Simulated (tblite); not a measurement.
## Geometry relaxation of C$_{3}$F$_{4}$ (charge +1)

System: C$_{3}$F$_{4}$, charge +1, multiplicity 2, SMILES FC(F)=C(F)[C]=[F+].
Method: GFN2-xTB geometry optimisation, gas phase (tblite 0.8.0).

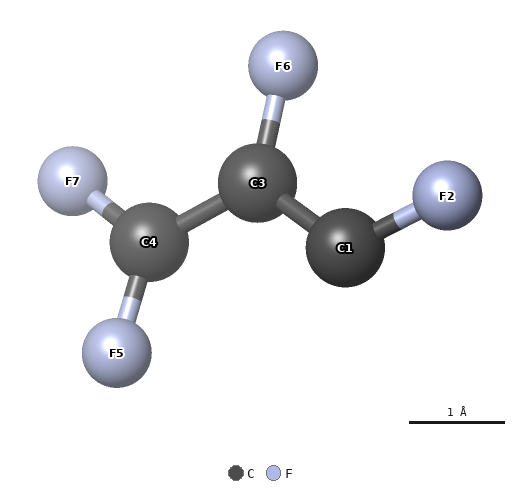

The structure as given in the input (ball-and-stick view, seen at a tilt; atoms are numbered from 1 in the order of the input).

## Results in brief

```csv
quantity,value
outcome,converged
total energy,−670.4233 eV
hardware,"1 CPU thread, shared host"
peak memory,0.53 GiB
```

## Input
```
{"job": {"kind": "relax", "xc": "GFN2-xTB", "basis": "xTB"}, "charge": 1, "multiplicity": 2}
C     -1.242500     0.163500    -0.635700
F     -2.248700    -0.414000    -1.168300
C     -0.238900    -0.549800     0.030400
C      0.852900     0.093300     0.573600
F      1.032800     1.324000     0.576800
F     -0.371200    -1.842000     0.099500
F      1.748200    -0.586200     1.157400
```

The first line tells a small driver script what to run in tblite; the rest is the geometry in Å.

Command:
```bash
OMP_NUM_THREADS=1 python <driver script> task.json out
```

## Log
```
step      E/eV     max force
  0    -670.25097    2.458
  1    -670.35342    0.971
  2    -670.36671    0.536
  3    -670.38236    0.445
  4    -670.39571    0.463
  5    -670.40137    0.243
  6    -670.40569    0.211
  7    -670.40991    0.239
  8    -670.41345    0.181
  9    -670.41607    0.201
 10    -670.41789    0.172
 11    -670.41916    0.126
 12    -670.41998    0.093
 13    -670.42046    0.090
 14    -670.42082    0.085
 15    -670.42128    0.084
 16    -670.42191    0.102
 17    -670.42258    0.093
 18    -670.42301    0.057
 19    -670.42318    0.033
 20    -670.42324    0.032
 21    -670.42327    0.017
 22    -670.42328    0.005
```

## Trajectory as extended XYZ (Å, eV, eV/Å), 23 frames, from step=0 to step=22
```
7
Properties=species:S:1:pos:R:3:forces:R:3 step=0 energy=-670.25097
C    -1.2425    0.1635   -0.6357   -0.5340  -1.7860  -0.1420
F    -2.2487   -0.4140   -1.1683    0.8580   1.0430   0.4210
C    -0.2389   -0.5498    0.0304   -1.7020   1.3190  -1.1860
C     0.8529    0.0933    0.5736    0.5280  -1.0320   0.5710
F     1.0328    1.3240    0.5768    0.1970   1.3530  -0.0740
F    -0.3712   -1.8420    0.0995    0.1180  -0.8330   0.1450
F     1.7482   -0.5862    1.1574    0.5360  -0.0640   0.2650
7
Properties=species:S:1:pos:R:3:forces:R:3 step=1 energy=-670.35342
C    -1.2502    0.1380   -0.6377    0.0940  -0.0410   0.0460
F    -2.2364   -0.3991   -1.1623   -0.8340   0.1250  -0.4810
C    -0.2632   -0.5310    0.0134    0.2250  -0.1020   0.0960
C     0.8604    0.0786    0.5818   -0.0720   0.5320   0.0620
F     1.0356    1.3433    0.5757    0.0290  -0.3220  -0.0160
F    -0.3696   -1.8539    0.1016    0.1330  -0.0830   0.0710
F     1.7559   -0.5871    1.1612    0.4250  -0.1090   0.2220
7
Properties=species:S:1:pos:R:3:forces:R:3 step=2 energy=-670.36671
C    -1.2495    0.1357   -0.6373   -0.3220  -0.2100  -0.1780
F    -2.2462   -0.3964   -1.1680   -0.3620   0.3230  -0.2280
C    -0.2621   -0.5309    0.0135    0.1990  -0.1930   0.1040
C     0.8601    0.0843    0.5831    0.1410  -0.0330   0.2020
F     1.0362    1.3406    0.5755    0.0800  -0.0090  -0.0030
F    -0.3678   -1.8558    0.1026    0.1580   0.0020   0.0750
F     1.7618   -0.5886    1.1643    0.1050   0.1190   0.0270
7
Properties=species:S:1:pos:R:3:forces:R:3 step=3 energy=-670.38236
C    -1.2565    0.1276   -0.6409   -0.1290  -0.3170  -0.0450
F    -2.2627   -0.3860   -1.1780   -0.1070   0.3250  -0.0870
C    -0.2578   -0.5343    0.0150   -0.0910  -0.0100  -0.0570
C     0.8632    0.0881    0.5893    0.0580  -0.4260   0.1150
F     1.0387    1.3389    0.5751    0.1150   0.2380   0.0170
F    -0.3625   -1.8581    0.1054    0.1830  -0.0140   0.0900
F     1.7700   -0.5873    1.1679   -0.0290   0.2030  -0.0330
7
Properties=species:S:1:pos:R:3:forces:R:3 step=4 energy=-670.39571
C    -1.2636    0.1116   -0.6440   -0.2370  -0.2450  -0.1040
F    -2.2866   -0.3680   -1.1929    0.2890   0.3370   0.1330
C    -0.2562   -0.5365    0.0145   -0.1560  -0.0750  -0.0510
C     0.8664    0.0859    0.5978    0.0110  -0.2280  -0.0360
F     1.0438    1.3409    0.5750    0.0600   0.0200   0.0360
F    -0.3524   -1.8621    0.1106    0.1940  -0.0220   0.0970
F     1.7811   -0.5829    1.1729   -0.1610   0.2120  -0.0750
7
Properties=species:S:1:pos:R:3:forces:R:3 step=5 energy=-670.40137
C    -1.2695    0.1013   -0.6465    0.0820  -0.0340   0.0650
F    -2.2946   -0.3551   -1.1985    0.0880   0.1660   0.0300
C    -0.2575   -0.5389    0.0137   -0.1130  -0.0470  -0.0210
C     0.8671    0.0847    0.6003   -0.0920  -0.1830  -0.1300
F     1.0468    1.3399    0.5755    0.0270   0.0210   0.0270
F    -0.3447   -1.8646    0.1146    0.1810  -0.0720   0.0970
F     1.7849   -0.5785    1.1747   -0.1730   0.1490  -0.0670
7
Properties=species:S:1:pos:R:3:forces:R:3 step=6 energy=-670.40569
C    -1.2713    0.0944   -0.6466    0.1270   0.0880   0.0790
F    -2.3001   -0.3434   -1.2027    0.0280   0.0960   0.0020
C    -0.2597   -0.5419    0.0132   -0.0450  -0.0870   0.0150
C     0.8656    0.0814    0.5994   -0.1180   0.0690  -0.1610
F     1.0492    1.3390    0.5763   -0.0410  -0.0690  -0.0030
F    -0.3358   -1.8678    0.1192    0.1490  -0.1110   0.0850
F     1.7846   -0.5729    1.1750   -0.1000   0.0150  -0.0170
7
Properties=species:S:1:pos:R:3:forces:R:3 step=7 energy=-670.40991
C    -1.2714    0.0892   -0.6457    0.1540   0.1630   0.0840
F    -2.3035   -0.3293   -1.2060   -0.0600   0.0360  -0.0390
C    -0.2629   -0.5470    0.0131    0.0360  -0.1090   0.0410
C     0.8619    0.0795    0.5952   -0.0730   0.1830  -0.1070
F     1.0506    1.3367    0.5769   -0.1060  -0.0490  -0.0520
F    -0.3239   -1.8733    0.1256    0.0990  -0.1240   0.0620
F     1.7817   -0.5670    1.1746   -0.0490  -0.0990   0.0100
7
Properties=species:S:1:pos:R:3:forces:R:3 step=8 energy=-670.41345
C    -1.2696    0.0868   -0.6438    0.0890   0.1240   0.0450
F    -2.3062   -0.3149   -1.2090   -0.0430   0.0330  -0.0230
C    -0.2655   -0.5540    0.0137    0.0840  -0.0890   0.0400
C     0.8578    0.0793    0.5898   -0.0160   0.1790  -0.0200
F     1.0499    1.3350    0.5765   -0.1500   0.0120  -0.0960
F    -0.3108   -1.8805    0.1327    0.0440  -0.0950   0.0320
F     1.7770   -0.5629    1.1739   -0.0080  -0.1640   0.0220
7
Properties=species:S:1:pos:R:3:forces:R:3 step=9 energy=-670.41607
C    -1.2670    0.0870   -0.6416    0.0430   0.0300   0.0230
F    -2.3069   -0.3031   -1.2105   -0.0110   0.0450  -0.0010
C    -0.2665   -0.5608    0.0145    0.0810  -0.0380   0.0130
C     0.8545    0.0807    0.5852    0.0410   0.0740   0.0660
F     1.0465    1.3348    0.5743   -0.1540   0.0620  -0.1140
F    -0.3001   -1.8875    0.1387    0.0000  -0.0350   0.0030
F     1.7722   -0.5623    1.1731    0.0000  -0.1390   0.0100
7
Properties=species:S:1:pos:R:3:forces:R:3 step=10 energy=-670.41789
C    -1.2640    0.0879   -0.6395   -0.0050  -0.0540   0.0010
F    -2.3066   -0.2947   -1.2109    0.0370   0.0640   0.0270
C    -0.2659   -0.5658    0.0152    0.0650   0.0100  -0.0050
C     0.8530    0.0824    0.5832    0.0380  -0.0380   0.0910
F     1.0410    1.3361    0.5706   -0.1230   0.0660  -0.1010
F    -0.2932   -1.8926    0.1426   -0.0240   0.0190  -0.0160
F     1.7683   -0.5645    1.1725    0.0110  -0.0680   0.0030
7
Properties=species:S:1:pos:R:3:forces:R:3 step=11 energy=-670.41916
C    -1.2616    0.0879   -0.6378   -0.0130  -0.0850  -0.0020
F    -2.3059   -0.2886   -1.2107    0.0520   0.0630   0.0350
C    -0.2641   -0.5686    0.0156    0.0240   0.0240  -0.0200
C     0.8525    0.0833    0.5835    0.0330  -0.0910   0.0810
F     1.0348    1.3380    0.5661   -0.0780   0.0210  -0.0670
F    -0.2895   -1.8956    0.1447   -0.0300   0.0480  -0.0250
F     1.7663   -0.5676    1.1723    0.0120   0.0190  -0.0020
7
Properties=species:S:1:pos:R:3:forces:R:3 step=12 energy=-670.41998
C    -1.2600    0.0865   -0.6365   -0.0130  -0.0550  -0.0040
F    -2.3056   -0.2835   -1.2106    0.0490   0.0480   0.0320
C    -0.2622   -0.5701    0.0156    0.0060   0.0130  -0.0120
C     0.8527    0.0831    0.5853   -0.0040  -0.0880   0.0310
F     1.0293    1.3391    0.5619   -0.0380  -0.0190  -0.0320
F    -0.2876   -1.8968    0.1456   -0.0280   0.0350  -0.0250
F     1.7659   -0.5695    1.1725    0.0290   0.0670   0.0110
7
Properties=species:S:1:pos:R:3:forces:R:3 step=13 energy=-670.42046
C    -1.2591    0.0846   -0.6358    0.0110  -0.0030   0.0060
F    -2.3056   -0.2792   -1.2105    0.0190   0.0230   0.0140
C    -0.2608   -0.5710    0.0155   -0.0150  -0.0140  -0.0070
C     0.8526    0.0820    0.5869   -0.0050  -0.0450  -0.0010
F     1.0254    1.3390    0.5588   -0.0170  -0.0460  -0.0100
F    -0.2867   -1.8972    0.1458   -0.0260   0.0030  -0.0220
F     1.7667   -0.5694    1.1732    0.0330   0.0810   0.0200
7
Properties=species:S:1:pos:R:3:forces:R:3 step=14 energy=-670.42082
C    -1.2583    0.0829   -0.6352    0.0170   0.0430   0.0060
F    -2.3059   -0.2748   -1.2106   -0.0010   0.0040   0.0030
C    -0.2601   -0.5723    0.0153   -0.0100  -0.0320   0.0060
C     0.8524    0.0805    0.5879   -0.0170  -0.0070  -0.0290
F     1.0223    1.3380    0.5563   -0.0060  -0.0400   0.0010
F    -0.2858   -1.8978    0.1460   -0.0270  -0.0350  -0.0190
F     1.7679   -0.5676    1.1741    0.0440   0.0650   0.0330
7
Properties=species:S:1:pos:R:3:forces:R:3 step=15 energy=-670.42128
C    -1.2570    0.0818   -0.6343    0.0340   0.0760   0.0130
F    -2.3057   -0.2692   -1.2105   -0.0270  -0.0150  -0.0120
C    -0.2596   -0.5746    0.0152   -0.0140  -0.0490   0.0120
C     0.8517    0.0782    0.5885    0.0010   0.0360  -0.0350
F     1.0183    1.3362    0.5533   -0.0020  -0.0240   0.0060
F    -0.2853   -1.8995    0.1458   -0.0320  -0.0680  -0.0190
F     1.7701   -0.5640    1.1758    0.0390   0.0430   0.0350
7
Properties=species:S:1:pos:R:3:forces:R:3 step=16 energy=-670.42191
C    -1.2545    0.0817   -0.6327    0.0300   0.0830   0.0100
F    -2.3050   -0.2616   -1.2099   -0.0350  -0.0230  -0.0170
C    -0.2592   -0.5789    0.0152    0.0020  -0.0530   0.0250
C     0.8511    0.0750    0.5888    0.0050   0.0640  -0.0420
F     1.0121    1.3336    0.5488    0.0030   0.0120   0.0080
F    -0.2855   -1.9030    0.1450   -0.0390  -0.0920  -0.0200
F     1.7735   -0.5580    1.1787    0.0340   0.0090   0.0360
7
Properties=species:S:1:pos:R:3:forces:R:3 step=17 energy=-670.42258
C    -1.2510    0.0835   -0.6308    0.0340   0.0480   0.0150
F    -2.3031   -0.2543   -1.2084   -0.0370  -0.0200  -0.0190
C    -0.2586   -0.5843    0.0156    0.0030  -0.0430   0.0220
C     0.8506    0.0718    0.5884    0.0290   0.0690  -0.0230
F     1.0046    1.3310    0.5436    0.0070   0.0370   0.0070
F    -0.2878   -1.9081    0.1428   -0.0410  -0.0810  -0.0210
F     1.7777   -0.5507    1.1825    0.0050  -0.0100   0.0180
7
Properties=species:S:1:pos:R:3:forces:R:3 step=18 energy=-670.42301
C    -1.2481    0.0859   -0.6293    0.0120  -0.0050   0.0060
F    -2.3012   -0.2512   -1.2068   -0.0100  -0.0020  -0.0040
C    -0.2582   -0.5881    0.0161    0.0160  -0.0200   0.0200
C     0.8511    0.0703    0.5880    0.0120   0.0390  -0.0150
F     0.9998    1.3301    0.5404    0.0110   0.0450   0.0050
F    -0.2914   -1.9122    0.1403   -0.0340  -0.0420  -0.0190
F     1.7805   -0.5460    1.1851   -0.0070  -0.0150   0.0070
7
Properties=species:S:1:pos:R:3:forces:R:3 step=19 energy=-670.42318
C    -1.2470    0.0871   -0.6289    0.0070  -0.0320   0.0060
F    -2.3001   -0.2520   -1.2059    0.0020   0.0080   0.0030
C    -0.2578   -0.5890    0.0167    0.0070  -0.0070   0.0080
C     0.8517    0.0706    0.5875    0.0110   0.0130  -0.0010
F     0.9989    1.3308    0.5399    0.0110   0.0270   0.0030
F    -0.2943   -1.9136    0.1385   -0.0210  -0.0080  -0.0140
F     1.7812   -0.5451    1.1859   -0.0160  -0.0020  -0.0040
7
Properties=species:S:1:pos:R:3:forces:R:3 step=20 energy=-670.42324
C    -1.2468    0.0869   -0.6288   -0.0050  -0.0320  -0.0010
F    -2.3000   -0.2528   -1.2058    0.0130   0.0120   0.0090
C    -0.2576   -0.5891    0.0170    0.0060   0.0000   0.0030
C     0.8521    0.0714    0.5873   -0.0020  -0.0020  -0.0010
F     0.9994    1.3317    0.5403    0.0080   0.0110   0.0020
F    -0.2956   -1.9140    0.1378   -0.0100   0.0060  -0.0090
F     1.7810   -0.5453    1.1859   -0.0110   0.0050  -0.0040
7
Properties=species:S:1:pos:R:3:forces:R:3 step=21 energy=-670.42327
C    -1.2467    0.0862   -0.6287   -0.0010  -0.0170   0.0000
F    -2.3000   -0.2526   -1.2057    0.0070   0.0070   0.0060
C    -0.2574   -0.5892    0.0172    0.0000   0.0010  -0.0020
C     0.8522    0.0718    0.5872   -0.0010  -0.0050   0.0030
F     0.9998    1.3322    0.5404    0.0050   0.0000   0.0010
F    -0.2961   -1.9142    0.1374   -0.0020   0.0070  -0.0040
F     1.7807   -0.5454    1.1859   -0.0080   0.0080  -0.0030
7
Properties=species:S:1:pos:R:3:forces:R:3 step=22 energy=-670.42328
C    -1.2466    0.0854   -0.6286   -0.0020  -0.0040  -0.0020
F    -2.3002   -0.2517   -1.2057    0.0030   0.0020   0.0040
C    -0.2573   -0.5896    0.0173    0.0010   0.0000  -0.0020
C     0.8522    0.0719    0.5872   -0.0030  -0.0030   0.0010
F     0.9998    1.3323    0.5403    0.0020  -0.0020  -0.0010
F    -0.2960   -1.9145    0.1373    0.0010   0.0020  -0.0010
F     1.7806   -0.5449    1.1860   -0.0020   0.0030   0.0010
```

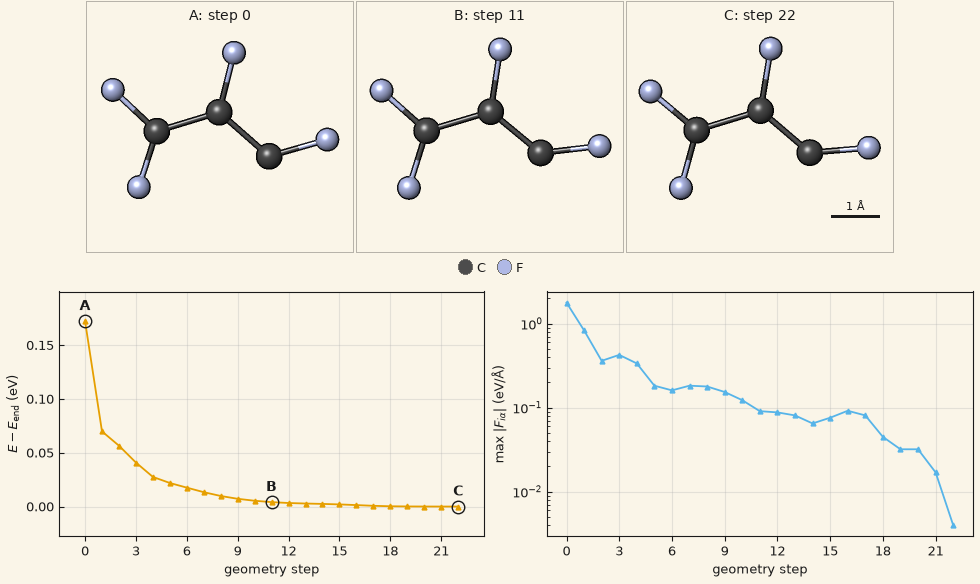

Frames of the relaxation (ball-and-stick view, seen on its broad side) above the curves, on which the letters mark them (steps are counted from 0).

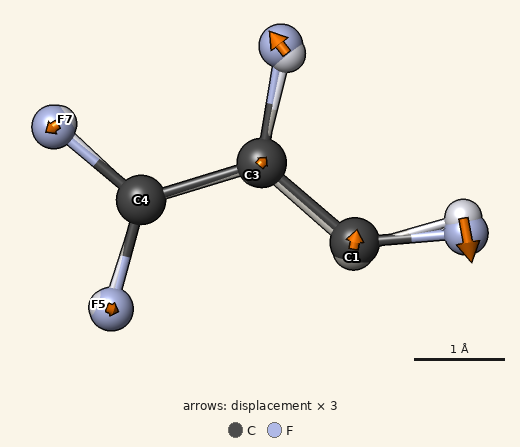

Start (faint) and end (solid) with the displacements as orange arrows, magnified 3 times (ball-and-stick view, seen on its broad side). The two geometries are laid on each other by the best rigid fit. F2 moves most after the best rigid fit: 0.17 Å. Largest moves by element: F 0.17 Å, C 0.08 Å. Distances before and after: C1–C3 1.400 → 1.361 Å, C3–C4 1.379 → 1.412 Å, C3–F6 1.301 → 1.331 Å, C1–F2 1.277 → 1.248 Å. Among the angles that change: F2–C1–C3 122.2° → 134.4°, C4–C3–F6 121.5° → 116.9°, C1–C3–F6 117.3° → 121.0°. Over 22 geometry steps the energy falls by 0.172 eV. The largest force component goes from 1.8 to 0.004 eV/Å. (Atoms are counted from 1 in the order of the input.)

Time and hardware: the GFN2-xTB geometry optimisation behind this (7 atoms in its input) needed 0.08 s (wall time) on one thread of Arm Neoverse V1. The machine was shared with other jobs.
